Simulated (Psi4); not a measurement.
# wB97X-V/def2-TZVPPD run of KOH (SMILES [OH][K])

What is the vertical electron affinity of KOH at wB97X-V/def2-TZVPPD? 

The calculation is run with Psi4 1.11.

## Step 1: The system as given

The species is KOH (3 atoms), meant as a singlet with charge 0. SMILES: `[OH][K]`. Geometry: relaxed at PBE0-D4/def2-TZVP.

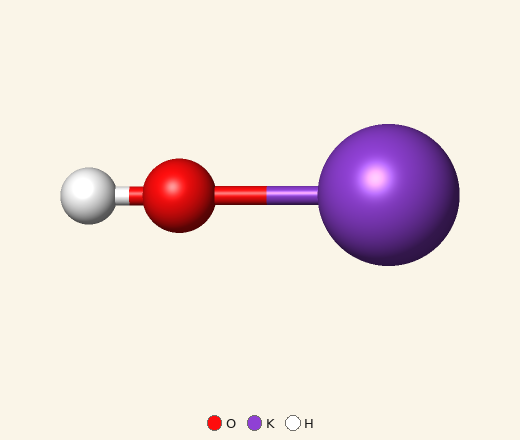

The structure, seen from a chosen angle (oxygen red, potassium purple, hydrogen white).

## Step 2: A single-point energy at wB97X-V/def2-TZVPPD

File calc.inp:

```
memory 1.6 GB

molecule {
  O     -0.368800     0.046800    -0.196900
  K      1.559600    -0.315600     0.819400
  H     -1.201800     0.204000    -0.635700
  units angstrom
  symmetry c1
  no_reorient
  no_com
}

set basis def2-TZVPPD
set puream true
set e_convergence 1e-09
set d_convergence 1e-08
set scf_type pk
set dft_radial_points 99
set dft_spherical_points 590

e, wfn = energy('wb97x-v', return_wfn=True)
```

On the command line:

```bash
$ psi4 -n 1 calc.inp calc.out
```

calc.out:

```text
[...]
  Running in c1 symmetry.
[...]
  Nuclear repulsion =   44.012772891835013
[...]
  Multiplicity = 1
[...]
  Nalpha       = 14
  Nbeta        = 14
[...]
    Number of basis functions: 93
[...]
   @RKS iter   1:  -675.39301808359198   -4.41991e-01   9.45793e-03 DIIS/ADIIS
[...]
   @RKS iter  12:  -675.69371477028619   -2.44427e-11   5.28468e-09 DIIS
[...]
    Orbital Energies [Eh]
    ---------------------
    Doubly Occupied:
       1A   -129.732772     2A    -19.048767     3A    -13.268706
       4A    -10.604554     5A    -10.604554     6A    -10.603600
       7A     -1.476253     8A     -0.938103     9A     -0.831891
      10A     -0.831891    11A     -0.818887    12A     -0.416469
      13A     -0.274837    14A     -0.274837
[...]
  @RKS Final Energy:  -675.69371477028619
   => Energetics <=
    Nuclear Repulsion Energy =             44.0127728918350130
    One-Electron Energy =               -1018.3072637567847778
    Two-Electron Energy =                 330.3450554118194873
    DFT Exchange-Correlation Energy =     -31.8626350399237062
    Empirical Dispersion Energy =           0.0000000000000000
    VV10 Nonlocal Energy =                  0.1183557227678490
    Total Energy =                       -675.6937147702860784
[...]
 Multipole Moments:
 ------------------------------------------------------------------------------------
     Multipole            Electronic (a.u.)      Nuclear  (a.u.)        Total (a.u.)
 ------------------------------------------------------------------------------------
 L = 1.  Multiply by 2.5417464519 to convert [e a0] to [Debye]
 Dipole X            :        -45.6018137           48.1505996            2.5487859
 Dipole Y            :          9.7598521          -10.2385361           -0.4786841
 Dipole Z            :        -23.8990455           25.2423947            1.3433492
 Magnitude           :                                                    2.9206224
[...]
```

Wall time 37 s (1 thread of Intel Xeon Platinum 8259CL at 2.50GHz (Skylake/Cascade Lake), shared host); peak memory 0.84 GiB.

## Step 3: The doublet anion, same level

File hko.xyz:

```xyz
3
HKO
O     -0.368800     0.046800    -0.196900
K      1.559600    -0.315600     0.819400
H     -1.201800     0.204000    -0.635700
```

File run.py:

```python
import psi4

psi4.set_memory('1600 MB')
psi4.set_num_threads(1)
psi4.set_output_file('output.dat', False)

with open('hko.xyz') as f:
    atoms = ''.join(f.readlines()[2:])
mol = psi4.geometry('-1 2\n' + atoms + 'symmetry c1\nno_reorient\nno_com')

psi4.set_options({
    'basis': 'def2-TZVPPD',
    'reference': 'uks',
    'puream': True,
    'e_convergence': 1e-09,
    'd_convergence': 1e-08,
    'scf_type': 'pk',
    'dft_radial_points': 99,
    'dft_spherical_points': 590,
    'maxiter': 100,
})

E, wfn = psi4.energy("wb97x-v", return_wfn=True)
print(f'total energy {E:.8f} hartree = {E * 27.211386:.5f} eV')
for k, v in sorted(psi4.core.scalar_variables().items()):
    print(f'{k:45s} {v:18.10f}')
```

On the command line:

```bash
$ python run.py
```

output.dat:

```text
[...]
  Running in c1 symmetry.
[...]
  Nuclear repulsion =   44.012772891835013
[...]
  Multiplicity = 2
[...]
  Nalpha       = 15
  Nbeta        = 14
[...]
    Number of basis functions: 93
[...]
   @UKS iter   1:  -675.29957823039638   -3.48551e-01   9.96629e-03 DIIS/ADIIS
[...]
   @UKS iter  16:  -675.69932547874862   -2.64890e-11   8.37122e-09 DIIS
[...]
   @S^2 Observed:                7.500705081E-01
[...]
    Orbital Energies [Eh]
    ---------------------
    Alpha Occupied:
       1A   -129.578858     2A    -18.941377     3A    -13.115678
       4A    -10.451496     5A    -10.451496     6A    -10.450306
       7A     -1.325140     8A     -0.828687     9A     -0.681002
      10A     -0.681002    11A     -0.671352    12A     -0.305955
      13A     -0.166626    14A     -0.166626    15A     -0.007394
    Alpha Virtual:
      16A      0.113903    17A      0.113903    18A      0.120476
      19A      0.189129    20A      0.227502    21A      0.229910
      22A      0.230230    23A      0.230230    24A      0.262667
      25A      0.262676    26A      0.283566    27A      0.283566
[...]
  @UKS Final Energy:  -675.69932547874862
   => Energetics <=
    Nuclear Repulsion Energy =             44.0127728918350130
    One-Electron Energy =               -1022.1337592920517636
    Two-Electron Energy =                 334.1765676077465628
    DFT Exchange-Correlation Energy =     -31.8760565917844794
    Empirical Dispersion Energy =           0.0000000000000000
    VV10 Nonlocal Energy =                  0.1211499055062006
    Total Energy =                       -675.6993254787486194
[...]
 Multipole Moments:
 ------------------------------------------------------------------------------------
     Multipole            Electronic (a.u.)      Nuclear  (a.u.)        Total (a.u.)
 ------------------------------------------------------------------------------------
 L = 1.  Multiply by 2.5417464519 to convert [e a0] to [Debye]
 Dipole X            :        -51.8253751           48.1505996           -3.6747755
 Dipole Y            :         10.9719862          -10.2385361            0.7334500
 Dipole Z            :        -27.1742502           25.2423947           -1.9318555
 Magnitude           :                                                    4.2159210
[...]
```

Standard output:

```text
total energy -675.69932548 hartree = -18386.71517 eV
CURRENT ENERGY                                   -675.6993254787
CURRENT REFERENCE ENERGY                         -675.6993254787
DD SOLVATION ENERGY                                 0.0000000000
DFT FUNCTIONAL TOTAL ENERGY                      -675.6993254787
DFT TOTAL ENERGY                                 -675.6993254787
DFT VV10 ENERGY                                     0.1211499055
DFT XC ENERGY                                     -31.8760565918
GRID ELECTRONS ALPHA                               14.9999887262
GRID ELECTRONS BETA                                14.0000005073
GRID ELECTRONS TOTAL                               28.9999892335
NUCLEAR REPULSION ENERGY                           44.0127728918
ONE-ELECTRON ENERGY                             -1022.1337592921
PCM POLARIZATION ENERGY                             0.0000000000
PE ENERGY                                           0.0000000000
SCF ITERATION ENERGY                             -675.6993254787
SCF ITERATIONS                                     16.0000000000
SCF TOTAL ENERGY                                 -675.6993254787
TWO-ELECTRON ENERGY                               334.1765676077
XC GRID RADIAL POINTS                              99.0000000000
XC GRID SPHERICAL POINTS                          590.0000000000
XC GRID TOTAL POINTS                           168165.0000000000
```

Wall time 55 s (1 thread of Intel Xeon Platinum 8259CL at 2.50GHz (Skylake/Cascade Lake), shared host); peak memory 0.84 GiB.

## Step 4: Results

At wB97X-V/def2-TZVPPD:

| quantity | value |
| --- | --- |
| singlet KOH: total energy | -675.69371 Eh |
| singlet KOH: dipole moment | 7.42 D |
| singlet KOH: HOMO energy | -7.48 eV |
| singlet KOH: LUMO energy | 0.00 eV |
| singlet KOH: HOMO–LUMO gap | 7.47 eV |
| doublet anion: total energy | -675.69933 Eh |
| doublet anion: HOMO energy (highest over α and β) | -0.20 eV |
| doublet anion: LUMO energy (lowest over α and β) | 3.10 eV |
| doublet anion: ⟨S²⟩ | 0.750 |
| vertical electron affinity (to the doublet anion) | 0.153 eV |

In words: At fixed nuclei the extra electron is bound by 0.15 eV (14.7 kJ/mol).
